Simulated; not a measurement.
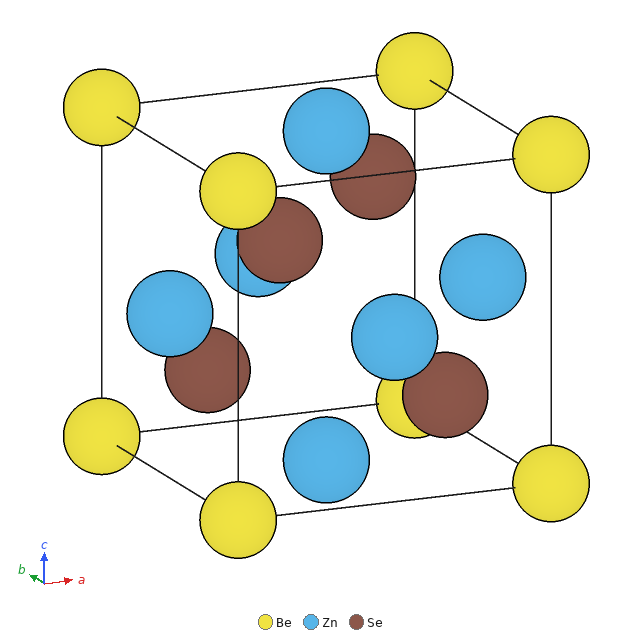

Structure drawing (spheres-only), viewed slightly off an axis. The simulation cell is drawn as a box.

```
CELL_PARAMETERS angstrom
5.59191 0.00000 0.00000
0.00000 5.59191 0.00000
0.00000 0.00000 5.59191
ATOMIC_POSITIONS crystal
Be 0.00000 0.00000 0.00000
Zn 0.00000 0.50000 0.50000
Zn 0.50000 0.00000 0.50000
Zn 0.50000 0.50000 0.00000
Se 0.23557 0.23557 0.76443
Se 0.23557 0.76443 0.23557
Se 0.76443 0.23557 0.23557
Se 0.76443 0.76443 0.76443
```

Theory: DFT PBE, scalar-relativistic, plane waves, PAW. Numerical settings: a basis cut at 420 eV, a 6×6×6 grid in reciprocal space, Gaussian smearing of 0.02 eV, no spin polarisation.

List the Bader charges.

Be +1.57 e; Zn +0.74 e; Se -0.95 e.

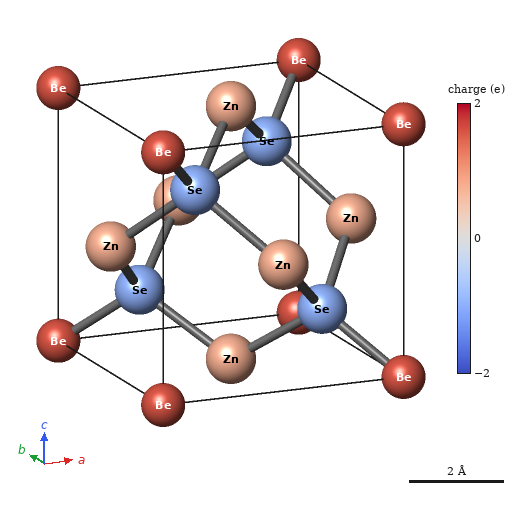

The atoms coloured by those charges.

Origin of the cell: a structure type filled with these elements by a generator (whether the compound takes this form wasn't checked). Earlier steps of the study may have refined or changed the cell and positions. It was run through an electronic-structure code as a DFT input.

The PBE single point behind this (8 atoms in its input) took 3.3 min (wall time) on one thread of AMD EPYC 7R43 (Zen 3), with a peak memory of 0.87 GiB. Command: `dft run input.yaml --threads 1 --pin off --max-ram 2560MiB --backend cpu --events-out ev --progress --plain --runs-dir out`. The host was shared, so the time is rough. The program was a development build.
